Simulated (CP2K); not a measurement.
**SiH2O (oxosilane): PBE0/TZV2P-MOLOPT-PBE0-GTH (core potential)**

What is the energy change on altering one bond length of SiH2O (oxosilane) at PBE0/TZV2P-MOLOPT-PBE0-GTH (core potential)? 

The results are computed with CP2K 2026.2.

2 further runs of the same task are left out: 2 set aside as unsound or not needed.

**1. The molecule**

SiH2O has 4 atoms, charge 0, and is taken as a singlet. SMILES: `O=[SiH2]`. The shape is that of a PBE0-D4/def2-TZVP optimisation.

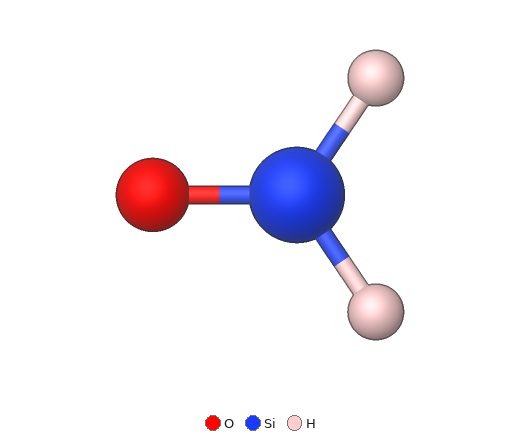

The structure, seen from a chosen angle (oxygen red, silicon blue, hydrogen pink).

**2. The energy at PBE0/TZV2P-MOLOPT-PBE0-GTH (core potential)**

Contents of gas.inp:

```
&GLOBAL
 PROJECT gas
 RUN_TYPE ENERGY
 PRINT_LEVEL MEDIUM
&END

&FORCE_EVAL
 METHOD QUICKSTEP
 &DFT
  BASIS_SET_FILE_NAME BASIS_MOLOPT_UZH
  BASIS_SET_FILE_NAME BASIS_ADMM_UZH
  POTENTIAL_FILE_NAME POTENTIAL_UZH
  CHARGE 0
  MULTIPLICITY 1
  # Quickstep
  &QS
   METHOD GPW
   EPS_DEFAULT 1.0E-10
  &END
  # plane-wave cutoff in Ry
  &MGRID
   CUTOFF 400
   REL_CUTOFF 50
   NGRIDS 4
  &END
  # cluster boundary conditions
  &POISSON
   PERIODIC NONE
   POISSON_SOLVER MULTIPOLE
  &END
  &SCF
   SCF_GUESS ATOMIC
   EPS_SCF 1.0E-06
   MAX_SCF 80
   ADDED_MOS 3
   &DIAGONALIZATION
    ALGORITHM STANDARD
   &END
   &MIXING
    METHOD DIRECT_P_MIXING
    ALPHA 0.4
   &END
  &END
  # functional
  &XC
   &XC_FUNCTIONAL
    &PBE
     SCALE_X 0.75
     SCALE_C 1.0
    &END
   &END
   &HF
    FRACTION 0.25
    &SCREENING
     EPS_SCHWARZ 1.0E-09
     SCREEN_ON_INITIAL_P F
    &END
    &INTERACTION_POTENTIAL
     POTENTIAL_TYPE COULOMB
    &END
    &MEMORY
     MAX_MEMORY 1050
    &END
   &END
  &END
  &AUXILIARY_DENSITY_MATRIX_METHOD
   ADMM_TYPE ADMMS
   EXCH_CORRECTION_FUNC PBEX
  &END
  # extra output
  &PRINT
   &MOMENTS
    PERIODIC F
    REFERENCE COM
    MAX_MOMENT 1
   &END
   &MO ON
    ENERGIES T
    OCCUPATION_NUMBERS T
    NDIGITS 6
    &EACH
     QS_SCF 0
    &END
    ADD_LAST NUMERIC
   &END
   &HIRSHFELD OFF
   &END
  &END
 &END
 # structure
 &SUBSYS
  # box in angstrom
  &CELL
   ABC [angstrom] 7.7 9.3 9.6
   PERIODIC NONE
  &END
  &COORD
   O     -0.283200     0.413500     1.469500
   Si    -0.006700     0.009800     0.034900
   H      0.439900    -1.346000    -0.376200
   H     -0.150000     0.922700    -1.128300
  &END
  &TOPOLOGY
   &CENTER_COORDINATES
   &END
  &END
  &KIND O
   BASIS_SET ORB TZV2P-MOLOPT-PBE0-GTH-q6
   BASIS_SET AUX_FIT admm-tzp-q6
   POTENTIAL GTH-PBE0-q6
  &END
  &KIND Si
   BASIS_SET ORB TZV2P-MOLOPT-PBE0-GTH-q4
   BASIS_SET AUX_FIT admm-tzp-q4
   POTENTIAL GTH-PBE0-q4
  &END
  &KIND H
   BASIS_SET ORB TZV2P-MOLOPT-PBE0-GTH-q1
   BASIS_SET AUX_FIT admm-tzp-q1
   POTENTIAL GTH-PBE0-q1
  &END
 &END
&END
```

Launch:

```
$ OMP_NUM_THREADS=1 cp2k.psmp -i gas.inp > gas.out 2>&1
```

The log of the run:

```text
CP2K| version string:                                       CP2K version 2026.2
[...]
 GLOBAL| Method name                                                        CP2K
[...]
 GLOBAL| Run type                                                         ENERGY
[...]
 DFT| Spin restricted Kohn-Sham (RKS) calculation                            RKS
 DFT| Multiplicity                                                             1
[...]
 DFT| Charge                                                                   0
[...]
 FUNCTIONAL| PBE:
 QS| Method:                                                                 GPW
[...]
 QS| Density cutoff [a.u.]:                                                200.0
[...]
 QS| Relative density cutoff [a.u.]:                                        25.0
[...]
                             - Atoms:                                          4
[...]
                             - Spherical basis functions:                     86
[...]
 Number of electrons:                                                         12
[...]
     1 P_Mix/Diag. 0.40E+00    3.6     1.34409879       -19.6144673071 -1.96E+01
[...]
    15 DIIS/Diag.  0.11E-05    3.0     0.00000033       -21.0962151080 -4.19E-13
  *** SCF run converged in    15 steps ***
[...]
  Overlap energy of the core charge distribution:               0.00000018693568
  Self energy of the core charge distribution:                -54.09746561766389
  Core Hamiltonian energy:                                     14.86140193080796
  Hartree energy:                                              23.49357206373498
  Exchange-correlation energy:                                 -4.12388439089162
  Hartree-Fock Exchange energy:                                -1.22983928094994
  Total energy:                                               -21.09621510802683
[...]
                     Mulliken Population Analysis
 #  Atom  Element  Kind  Atomic population                           Net charge
       1     O        1          6.454069                             -0.454069
       2     Si       2          3.468058                              0.531942
       3     H        3          1.038905                             -0.038905
       4     H        3          1.038968                             -0.038968
 # Total charge                             12.000000                 -0.000000
[...]
  Dipole moment [Debye]
    X=  0.7085778E+00 Y= -0.1019001E+01 Z= -0.3595750E+01  Total=      3.8039269
 ENERGY| Total FORCE_EVAL ( QS ) energy [hartree]            -21.096215108026826
[...]
```

Wall time 50 s (1 thread of Intel Xeon at 2.70GHz, shared host); peak memory 0.76 GiB.

**3. The distorted shape at the same level**

Contents of molecule.xyz:

```xyz
4

O     -0.168565    -0.316790     2.400022
Si     0.107935    -0.720490     0.965422
H      0.554535    -2.076290     0.554322
H     -0.150000     0.922700    -1.128300
```

Contents of gas.inp:

```
&GLOBAL
    PROJECT_NAME gas
    RUN_TYPE ENERGY
    PRINT_LEVEL MEDIUM
&END GLOBAL

&FORCE_EVAL
    METHOD QUICKSTEP
    &DFT
        BASIS_SET_FILE_NAME BASIS_MOLOPT_UZH
        BASIS_SET_FILE_NAME BASIS_ADMM_UZH
        POTENTIAL_FILE_NAME POTENTIAL_UZH
        CHARGE 0
        MULTIPLICITY 1
        &QS
            METHOD GPW
            EPS_DEFAULT 1.0E-10
        &END QS
        &MGRID
            CUTOFF 400
            REL_CUTOFF 50
            NGRIDS 4
        &END MGRID
        &POISSON
            PERIODIC NONE
            POISSON_SOLVER MULTIPOLE
        &END POISSON
        &SCF
            SCF_GUESS ATOMIC
            EPS_SCF 1.0E-06
            MAX_SCF 50
            &OT ON
                MINIMIZER DIIS
                PRECONDITIONER FULL_ALL
            &END OT
            &OUTER_SCF
                EPS_SCF 1.0E-06
                MAX_SCF 8
            &END OUTER_SCF
        &END SCF
        &XC
            &XC_FUNCTIONAL
                &PBE
                    SCALE_X 0.75
                    SCALE_C 1.0
                &END PBE
            &END XC_FUNCTIONAL
            &HF
                FRACTION 0.25
                &SCREENING
                    EPS_SCHWARZ 1.0E-09
                    SCREEN_ON_INITIAL_P F
                &END SCREENING
                &INTERACTION_POTENTIAL
                    POTENTIAL_TYPE COULOMB
                &END INTERACTION_POTENTIAL
                &MEMORY
                    MAX_MEMORY 1050
                &END MEMORY
            &END HF
        &END XC
        &AUXILIARY_DENSITY_MATRIX_METHOD
            ADMM_TYPE ADMMS
            EXCH_CORRECTION_FUNC PBEX
        &END AUXILIARY_DENSITY_MATRIX_METHOD
        &PRINT
            &MOMENTS
                PERIODIC F
                REFERENCE COM
                MAX_MOMENT 1
            &END MOMENTS
            &MO_CUBES
                NLUMO 1
                NHOMO -1
                WRITE_CUBE F
            &END MO_CUBES
            &HIRSHFELD OFF
            &END HIRSHFELD
        &END PRINT
    &END DFT
    &SUBSYS
        &CELL
            ABC [angstrom] 7.7 10 10.5
            PERIODIC NONE
        &END CELL
        &TOPOLOGY
            COORD_FILE_NAME molecule.xyz
            COORD_FILE_FORMAT XYZ
            &CENTER_COORDINATES
            &END CENTER_COORDINATES
        &END TOPOLOGY
        &KIND O
            BASIS_SET ORB TZV2P-MOLOPT-PBE0-GTH-q6
            BASIS_SET AUX_FIT admm-tzp-q6
            POTENTIAL GTH-PBE0-q6
        &END KIND
        &KIND Si
            BASIS_SET ORB TZV2P-MOLOPT-PBE0-GTH-q4
            BASIS_SET AUX_FIT admm-tzp-q4
            POTENTIAL GTH-PBE0-q4
        &END KIND
        &KIND H
            BASIS_SET ORB TZV2P-MOLOPT-PBE0-GTH-q1
            BASIS_SET AUX_FIT admm-tzp-q1
            POTENTIAL GTH-PBE0-q1
        &END KIND
    &END SUBSYS
&END FORCE_EVAL
```

Launch:

```
$ OMP_NUM_THREADS=1 cp2k.psmp -i gas.inp -o gas.out
```

The log of the run:

```text
CP2K| version string:                                       CP2K version 2026.2
[...]
 GLOBAL| Method name                                                        CP2K
[...]
 GLOBAL| Run type                                                         ENERGY
[...]
 DFT| Spin restricted Kohn-Sham (RKS) calculation                            RKS
 DFT| Multiplicity                                                             1
[...]
 DFT| Charge                                                                   0
[...]
 FUNCTIONAL| PBE:
 QS| Method:                                                                 GPW
[...]
 QS| Density cutoff [a.u.]:                                                200.0
[...]
 QS| Relative density cutoff [a.u.]:                                        25.0
[...]
                             - Atoms:                                          4
[...]
                             - Spherical basis functions:                     86
[...]
 Number of electrons:                                                         12
[...]
     1 OT DIIS     0.15E+00    4.1     0.16859169       -19.6227095770 -1.96E+01
[...]
    21 OT DIIS     0.15E+00    3.5     0.00000077       -20.9762409480 -6.23E-11
  *** SCF run converged in    21 steps ***
[...]
  Overlap energy of the core charge distribution:               0.00000017353656
  Self energy of the core charge distribution:                -54.09746561766389
  Core Hamiltonian energy:                                     14.57515911025378
  Hartree energy:                                              23.73183828156077
  Exchange-correlation energy:                                 -4.00641840681392
  Hartree-Fock Exchange energy:                                -1.17935448888723
  Total energy:                                               -20.97624094801392
[...]
                     Mulliken Population Analysis
 #  Atom  Element  Kind  Atomic population                           Net charge
       1     O        1          6.406698                             -0.406698
       2     Si       2          3.569809                              0.430191
       3     H        3          1.002687                             -0.002687
       4     H        3          1.020807                             -0.020807
 # Total charge                             12.000000                  0.000000
[...]
  Dipole moment [Debye]
    X=  0.8825303E+00 Y= -0.2066574E+01 Z= -0.2254884E+01  Total=      3.1834088
[...]
 WARNING : did not converge in ot_eigensolver
 number of iterations          299  exceeded maximum
 current gradient / target gradient   1.9403078151027786E-004  /    1.0000000000000001E-005
[...]
 HOMO - LUMO gap [eV] :    4.079994
 ENERGY| Total FORCE_EVAL ( QS ) energy [hartree]            -20.976240948013920
[...]
```

Wall time 72 s (1 thread of Intel Xeon at 2.70GHz, shared host); peak memory 0.82 GiB.

**4. Outcome**

Level: PBE0/TZV2P-MOLOPT-PBE0-GTH (core potential).

| quantity | value |
| --- | --- |
| first shape: total energy | -21.09622 Eh |
| first shape: dipole moment | 3.80 D |
| first shape: HOMO energy | -8.22 eV |
| first shape: LUMO energy | -2.23 eV |
| first shape: HOMO–LUMO gap | 6.00 eV |
| distorted shape: total energy | -20.97624 Eh |
| distorted shape: dipole moment | 3.18 D |
| distorted shape: HOMO energy | -7.67 eV |
| distorted shape: LUMO energy | -3.59 eV |
| distorted shape: HOMO–LUMO gap | 4.08 eV |
| energy change with the Si2–H4 bond stretched from 1.486 to 2.674 Å | 3.265 eV |

What this shows: With the Si2–H4 bond stretched from 1.486 to 2.674 Å the energy rises by 3.26 eV (315 kJ/mol). A restricted reference can't describe the breaking bond well at this length.
